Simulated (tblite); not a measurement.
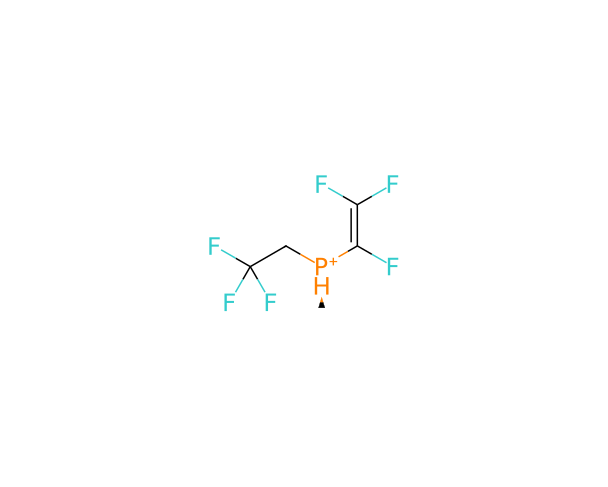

(Drawn from a calculation with tblite.)

A structural formula. State: charge +1, singlet.

Q: Give its SMILES.

A: C[P@@H+](CC(F)(F)F)C(F)=C(F)F

Q: What is the molecular formula?

A: C5H6F6P, charge +1.

Q: An optimisation with GFN2-xTB gave a structure of which point group?

A: C1.
